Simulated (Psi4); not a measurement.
C2H5O: property calculation

System: C2H5O, multiplicity 2, SMILES [CH2]OC.
Method: HF/cc-pVTZ-F12, CUHF (Psi4 1.11).

The geometry comes from this level: PBE0-D4/def2-TZVP.

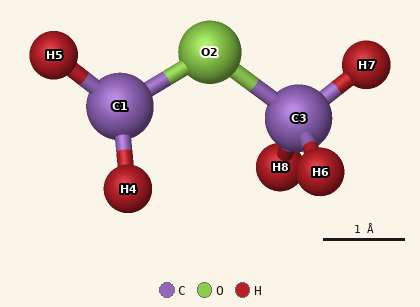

Figure 1. The structure (ball-and-stick view, seen at a tilt; atoms are numbered from 1 in the order of the input). Bond lengths as drawn: C–H 1.08 to 1.10 Å and C–O 1.35 to 1.41 Å.

**Input (c2h5o.py)**
```python
import psi4

psi4.set_memory(1600000000)
psi4.set_num_threads(1)
psi4.core.set_output_file('c2h5o.out', False)

with open('c2h5o.xyz') as f:
    atoms = ''.join(f.readlines()[2:])
molecule = psi4.geometry('0 2\n' + atoms + '')

psi4.set_options({
    'basis': 'cc-pVTZ-F12',
    'reference': 'cuhf',
})

energy_value, wavefunction = psi4.energy("scf", molecule=molecule, return_wfn=True)
psi4.oeprop(wavefunction, "MULLIKEN_CHARGES", "ESP_AT_NUCLEI", title="SCF")
print(f'scf energy: {energy_value:.10f} Eh')
```

**File c2h5o.xyz**
```
8
C2H5O
C     -0.586500     0.912900    -0.728600
O      0.587900     0.317800    -0.452300
C      0.505300    -0.758100     0.453600
H     -1.396600     0.822300    -0.011300
H     -0.505100     1.765500    -1.387400
H      0.073100    -0.432300     1.407000
H      1.519500    -1.117200     0.622000
H     -0.105500    -1.568000     0.041200
```

Command:
```bash
python c2h5o.py
```

**What the program printed**
```
=> Loading Basis Set <=

    Name: CC-PVTZ-F12
    Role: ORBITAL
    Keyword: BASIS

         ---------------------------------------------------------
                                   SCF
                             CUHF Reference
                        1 Threads,   1525 MiB Core
         ---------------------------------------------------------

  ==> Geometry <==

    Molecular point group: c1
    Full point group: C1

    Geometry (in Angstrom), charge = 0, multiplicity = 2:

       Center              X                  Y                   Z               Mass
    ------------   -----------------  -----------------  -----------------  -----------------
         C           -0.764391348089     0.770631196719    -0.509704572868    12.000000000000
         O            0.410008651911     0.175531196719    -0.233404572868    15.994914619570
         C            0.327408651911    -0.900368803281     0.672495427132    12.000000000000
         H           -1.574491348089     0.680031196719     0.207595427132     1.007825032230
         H           -0.682991348089     1.623231196719    -1.168504572868     1.007825032230
         H           -0.104791348089    -0.574568803281     1.625895427132     1.007825032230
         H            1.341608651911    -1.259468803281     0.840895427132     1.007825032230
         H           -0.283391348089    -1.710268803281     0.260095427132     1.007825032230

  Running in c1 symmetry.

  Rotational constants: A =      1.59003  B =      0.36177  C =      0.31345 [cm^-1]
  Rotational constants: A =  47667.92825  B =  10845.66453  C =   9397.07844 [MHz]
  Nuclear repulsion =   77.767758162902197

  Charge       = 0
  Multiplicity = 2
  Electrons    = 25
  Nalpha       = 13
  Nbeta        = 12

  ==> Algorithm <==

  SCF Algorithm Type is DF.
  DIIS enabled.
  MOM disabled.
  Fractional occupation disabled.
  Guess Type is SAD.
  Energy threshold   = 1.00e-06
  Density threshold  = 1.00e-06
  Integral threshold = 1.00e-12

  ==> Primary Basis <==

  Basis Set: CC-PVTZ-F12
    Blend: CC-PVTZ-F12
    Number of shells: 91
    Number of basis functions: 249
    Number of Cartesian functions: 281
    Spherical Harmonics?: true
    Max angular momentum: 3

   => Loading Basis Set <=

    Name: (CC-PVTZ-F12 AUX)
    Role: JKFIT
    Keyword: DF_BASIS_SCF

  ==> Integral Setup <==

  DFHelper Memory: AOs need 0.280 GiB; user supplied 1.118 GiB.
  SCF_SUBTYPE=INCORE selected. In-core MEM_DF algorithm will be used.
  Using in-core AOs.

  ==> MemDFJK: Density-Fitted J/K Matrices <==

    J tasked:                   Yes
    K tasked:                   Yes
    wK tasked:                   No
    Memory [MiB]:              1144
    Algorithm:                 Core
    Schwarz Cutoff:           1E-12
    Mask sparsity (%):       1.0645
    Fitting Condition:        1E-10

   => Auxiliary Basis Set <=

  Basis Set: (CC-PVTZ-F12 AUX)
    Blend: CC-PVQZ-JKFIT
    Number of shells: 149
    Number of basis functions: 573
    Number of Cartesian functions: 756
    Spherical Harmonics?: true
    Max angular momentum: 5

  Minimum eigenvalue in the overlap matrix is 7.8238322433E-05.
  Reciprocal condition number of the overlap matrix is 7.0682706581E-06.
    Using symmetric orthogonalization.

  ==> Pre-Iterations <==

  SCF Guess: Superposition of Atomic Densities via on-the-fly atomic UHF (no occupation information).

   -------------------------
    Irrep   Nso     Nmo
   -------------------------
     A        249     249
   -------------------------
    Total     249     249
   -------------------------

  ==> Iterations <==

                           Total Energy        Delta E     RMS |[F,P]|

   @DF-CUHF iter SAD:  -152.72448735214923   -1.52724e+02   0.00000e+00
   @DF-CUHF iter   1:  -153.43702523619757   -7.12538e-01   1.31894e-03 ADIIS/DIIS
   @DF-CUHF iter   2:  -153.49474360512178   -5.77184e-02   5.34449e-04 ADIIS/DIIS
   @DF-CUHF iter   3:  -153.50321375686852   -8.47015e-03   2.10689e-04 ADIIS/DIIS
   @DF-CUHF iter   4:  -153.50516346749777   -1.94971e-03   6.71118e-05 DIIS
   @DF-CUHF iter   5:  -153.50562719718309   -4.63730e-04   3.46421e-05 DIIS
   @DF-CUHF iter   6:  -153.50581467881608   -1.87482e-04   1.36130e-05 DIIS
   @DF-CUHF iter   7:  -153.50586067098664   -4.59922e-05   3.29120e-06 DIIS
   @DF-CUHF iter   8:  -153.50586522195837   -4.55097e-06   1.15840e-06 DIIS
   @DF-CUHF iter   9:  -153.50586555495545   -3.32997e-07   5.14190e-07 DIIS
  Energy and wave function converged.

  ==> Post-Iterations <==

  @Spin Contamination Metric:  0.00000
  @S^2 Expected:               0.75000
  @S^2 Observed:               0.75000
    Orbital Energies [Eh]
    ---------------------

    Alpha Occupied:

       1A    -20.577822     2A    -11.278564     3A    -11.273657
       4A     -1.412055     5A     -0.981459     6A     -0.867294
       7A     -0.678943     8A     -0.670742     9A     -0.656956
      10A     -0.549712    11A     -0.516319    12A     -0.496554
      13A     -0.318185

    Alpha Virtual:

      14A      0.051505    15A      0.054993    16A      0.068847
      17A      0.070763    18A      0.088520    19A      0.095599
      20A      0.102057    21A      0.163096    22A      0.176022
      23A      0.193358    24A      0.207209    25A      0.227664
      26A      0.239406    27A      0.246385    28A      0.250566
      29A      0.259286    30A      0.277619    31A      0.316701
      32A      0.346129    33A      0.364264    34A      0.378605
      35A      0.409747    36A      0.431626    37A      0.457271
      38A      0.486872    39A      0.495402    40A      0.497387
      41A      0.501192    42A      0.514834    43A      0.524255
      44A      0.544312    45A      0.574418    46A      0.585813
      47A      0.595416    48A      0.627830    49A      0.652482
      50A      0.660690    51A      0.694448    52A      0.708446
      53A      0.725771    54A      0.771194    55A      0.775500
      56A      0.783681    57A      0.799519    58A      0.839517
      59A      0.884870    60A      0.900044    61A      0.933067
      62A      0.955018    63A      0.958334    64A      0.982381
      65A      0.997201    66A      1.008628    67A      1.023188
      68A      1.049428    69A      1.099355    70A      1.111674
      71A      1.150046    72A      1.185954    73A      1.226091
      74A      1.292150    75A      1.333474    76A      1.412904
      77A      1.444420    78A      1.470327    79A      1.485555
      80A      1.501547    81A      1.536590    82A      1.539794
      83A      1.570563    84A      1.579561    85A      1.597409
      86A      1.641269    87A      1.663647    88A      1.716709
      89A      1.742227    90A      1.761163    91A      1.779388
      92A      1.807596    93A      1.811919    94A      1.819041
      95A      1.838530    96A      1.855749    97A      1.874694
      98A      1.886844    99A      1.894286   100A      1.912546
     101A      1.943500   102A      1.956106   103A      1.960404
     104A      1.981671   105A      1.994582   106A      2.006218
     107A      2.023901   108A      2.047095   109A      2.075870
     110A      2.108444   111A      2.148837   112A      2.181021
     113A      2.197390   114A      2.201483   115A      2.232865
     116A      2.247309   117A      2.296005   118A      2.299506
     119A      2.313660   120A      2.337773   121A      2.348786
     122A      2.353691   123A      2.375230   124A      2.414777
     125A      2.432413   126A      2.470563   127A      2.514794
     128A      2.529967   129A      2.570512   130A      2.603573
     131A      2.643569   132A      2.650091   133A      2.711516
     134A      2.731514   135A      2.768259   136A      2.806335
     137A      2.853225   138A      2.875955   139A      2.924149
     140A      2.941553   141A      3.032035   142A      3.041236
     143A      3.104526   144A      3.121998   145A      3.125325
     146A      3.180796   147A      3.215948   148A      3.281995
     149A      3.293617   150A      3.378070   151A      3.402611
     152A      3.414153   153A      3.464474   154A      3.499224
     155A      3.553632   156A      3.629174   157A      3.689866
     158A      3.715211   159A      3.717641   160A      3.783809
     161A      3.906270   162A      3.936529   163A      3.947322
     164A      4.017476   165A      4.086058   166A      4.237984
     167A      4.262519   168A      4.435716   169A      4.441296
     170A      4.562219   171A      4.620699   172A      4.794998
     173A      4.856607   174A      4.899437   175A      4.913932
     176A      4.947580   177A      4.949718   178A      5.010481
     179A      5.078818   180A      5.124148   181A      5.177464
     182A      5.254236   183A      5.416895   184A      5.450440
     185A      5.513568   186A      5.698570   187A      5.818137
     188A      5.845511   189A      5.915703   190A      5.947890
     191A      5.966956   192A      6.005258   193A      6.109119
     194A      6.115030   195A      6.133961   196A      6.144216
     197A      6.206764   198A      6.295966   199A      6.372511
     200A      6.399401   201A      6.433489   202A      6.642696
     203A      6.979734   204A      7.061337   205A      7.135848
     206A      7.152416   207A      7.176655   208A      7.191586
     209A      7.219646   210A      7.364465   211A      7.474479
     212A      7.638249   213A      7.866337   214A      8.107158
     215A      8.220331   216A      8.298007   217A      8.424877
     218A      8.448515   219A      8.495224   220A      8.656921
     221A      8.830224   222A      8.950308   223A      9.104964
     224A      9.275641   225A      9.369680   226A      9.445376
     227A      9.528577   228A      9.553006   229A      9.615915
     230A     10.197806   231A     10.517867   232A     10.933393
     233A     11.539631   234A     11.592113   235A     11.722028
     236A     12.273253   237A     12.618866   238A     20.658641
     239A     21.546225   240A     21.571347   241A     21.656176
     242A     21.853130   243A     21.994964   244A     22.817147
     245A     23.164935   246A     37.737688   247A     37.984745
     248A     38.423266   249A     43.533019

    Beta Occupied:

       1A    -20.573765     2A    -11.278520     3A    -11.255074
       4A     -1.396369     5A     -0.963351     6A     -0.823932
       7A     -0.669092     8A     -0.651498     9A     -0.630448
      10A     -0.540926    11A     -0.494140    12A     -0.467337

    Beta Virtual:

      13A      0.051602    14A      0.056489    15A      0.062386
      16A      0.069448    17A      0.088114    18A      0.092815
      19A      0.096714    20A      0.161022    21A      0.167090
      22A      0.181254    23A      0.197373    24A      0.210842
      25A      0.238677    26A      0.241388    27A      0.250884
      28A      0.251677    29A      0.263672    30A      0.280642
      31A      0.318412    32A      0.350488    33A      0.365351
      34A      0.388767    35A      0.417648    36A      0.461469
      37A      0.483091    38A      0.489114    39A      0.503619
      40A      0.509169    41A      0.516988    42A      0.524988
      43A      0.528779    44A      0.560993    45A      0.581123
      46A      0.591488    47A      0.599702    48A      0.635675
      49A      0.656689    50A      0.673990    51A      0.696321
      52A      0.717328    53A      0.730319    54A      0.773703
      55A      0.778571    56A      0.786626    57A      0.809004
      58A      0.845588    59A      0.887243    60A      0.901750
      61A      0.944641    62A      0.963483    63A      0.973166
      64A      0.986350    65A      1.002176    66A      1.013744
      67A      1.025747    68A      1.066586    69A      1.102781
      70A      1.125093    71A      1.162589    72A      1.201030
      73A      1.236862    74A      1.295971    75A      1.345719
      76A      1.418892    77A      1.452111    78A      1.475595
      79A      1.493365    80A      1.511083    81A      1.540542
      82A      1.553138    83A      1.584486    84A      1.601654
      85A      1.625182    86A      1.650276    87A      1.673159
      88A      1.722052    89A      1.753376    90A      1.767118
      91A      1.786484    92A      1.811119    93A      1.815817
      94A      1.821920    95A      1.841346    96A      1.859912
      97A      1.876392    98A      1.892036    99A      1.899604
     100A      1.917088   101A      1.946348   102A      1.961057
     103A      1.963785   104A      1.988231   105A      1.996849
     106A      2.008969   107A      2.028523   108A      2.051656
     109A      2.078919   110A      2.113855   111A      2.158608
     112A      2.187348   113A      2.203953   114A      2.208899
     115A      2.241652   116A      2.252603   117A      2.300301
     118A      2.302994   119A      2.316226   120A      2.345599
     121A      2.356333   122A      2.357990   123A      2.379976
     124A      2.418341   125A      2.437717   126A      2.473902
     127A      2.517510   128A      2.535244   129A      2.580626
     130A      2.612621   131A      2.648721   132A      2.654554
     133A      2.714825   134A      2.735759   135A      2.772188
     136A      2.817582   137A      2.856657   138A      2.884872
     139A      2.929771   140A      2.947423   141A      3.034836
     142A      3.047350   143A      3.106666   144A      3.125892
     145A      3.134030   146A      3.188132   147A      3.221439
     148A      3.287817   149A      3.296063   150A      3.386918
     151A      3.408815   152A      3.420526   153A      3.466419
     154A      3.510221   155A      3.560639   156A      3.640399
     157A      3.696860   158A      3.718589   159A      3.728282
     160A      3.792930   161A      3.910791   162A      3.940883
     163A      3.954105   164A      4.022022   165A      4.092444
     166A      4.245379   167A      4.269980   168A      4.443150
     169A      4.450593   170A      4.565852   171A      4.627490
     172A      4.818122   173A      4.880737   174A      4.918557
     175A      4.928763   176A      4.949630   177A      4.956780
     178A      5.019858   179A      5.097978   180A      5.131786
     181A      5.179975   182A      5.258860   183A      5.426068
     184A      5.480588   185A      5.517517   186A      5.711643
     187A      5.823501   188A      5.849637   189A      5.918900
     190A      5.949248   191A      5.967613   192A      6.006766
     193A      6.109532   194A      6.115205   195A      6.136152
     196A      6.145244   197A      6.207716   198A      6.298937
     199A      6.374983   200A      6.401442   201A      6.435761
     202A      6.647877   203A      6.981079   204A      7.064057
     205A      7.140126   206A      7.156091   207A      7.182068
     208A      7.194669   209A      7.223582   210A      7.368376
     211A      7.479894   212A      7.641888   213A      7.868867
     214A      8.114354   215A      8.247039   216A      8.318322
     217A      8.433120   218A      8.453152   219A      8.507806
     220A      8.657610   221A      8.832206   222A      8.952009
     223A      9.108386   224A      9.281609   225A      9.372985
     226A      9.448852   227A      9.529574   228A      9.554393
     229A      9.616742   230A     10.206896   231A     10.519815
     232A     10.935417   233A     11.546795   234A     11.597806
     235A     11.729039   236A     12.276670   237A     12.620867
     238A     20.680069   239A     21.546307   240A     21.571815
     241A     21.659880   242A     21.854474   243A     21.999443
     244A     22.818888   245A     23.173643   246A     37.742319
     247A     37.985704   248A     38.424169   249A     43.535331

    Final Occupation by Irrep:
              A
    DOCC [    12 ]
    SOCC [     1 ]
    NA   [    13 ]
    NB   [    12 ]

  @DF-CUHF Final Energy:  -153.50586555495545

   => Energetics <=

    Nuclear Repulsion Energy =             77.7677581629021972
    One-Electron Energy =                -362.5243821018785297
    Two-Electron Energy =                 131.2507583840208838
    Total Energy =                       -153.5058655549554203

Computation Completed

Properties will be evaluated at   0.000000,   0.000000,   0.000000 [a0]

Properties computed using the SCF density matrix

 Multipole Moments:

 ------------------------------------------------------------------------------------
     Multipole            Electronic (a.u.)      Nuclear  (a.u.)        Total (a.u.)
 ------------------------------------------------------------------------------------

 L = 1.  Multiply by 2.5417464519 to convert [e a0] to [Debye]
 Dipole X            :          0.9628469           -1.2205433           -0.2576964
 Dipole Y            :          0.9409787           -1.1625975           -0.2216188
 Dipole Z            :         -1.2340766            1.6544282            0.4203516
 Magnitude           :                                                    0.5405717

 ------------------------------------------------------------------------------------

	total time  =          4 seconds =       0.07 minutes

Properties will be evaluated at   0.000000,   0.000000,   0.000000 [a0]

Properties computed using the SCF density matrix

 Electrostatic potentials at the nuclear coordinates:
 ---------------------------------------------
   Center     Electrostatic Potential (a.u.)
 ---------------------------------------------
    1  C           -14.697275826114
    2  O           -22.319657124980
    3  C           -14.679688148588
    4  H            -1.102878734870
    5  H            -1.108857700779
    6  H            -1.114795203505
    7  H            -1.114358695754
    8  H            -1.117064030195
 ---------------------------------------------
  Mulliken Charges: (a.u.)
   Center  Symbol    Alpha    Beta     Spin     Total
       1     C     3.51395  2.61277  0.90118 -0.12672
       2     O     4.21822  4.17111  0.04711 -0.38933
       3     C     3.02573  3.02616 -0.00043 -0.05189
       4     H     0.45495  0.43047  0.02448  0.11459
       5     H     0.43176  0.41176  0.02001  0.15648
       6     H     0.46000  0.45822  0.00178  0.08178
       7     H     0.44015  0.44010  0.00005  0.11975
       8     H     0.45523  0.44941  0.00582  0.09536

   Total alpha = 13.00000, Total beta = 12.00000, Total charge = -0.00000
```

**Standard output**
```
scf energy: -153.5058655550 Eh
```

**Summary**

```tsv
quantity	value
outcome	converged
total energy	−153.505866 hartree
basis functions	249
⟨S²⟩	0.750
dipole moment	1.37 D
hardware	1 thread of Intel Xeon (Sapphire Rapids), 64 GiB of memory available, shared host
wall time	5.1 s
peak memory	0.58 GiB
```
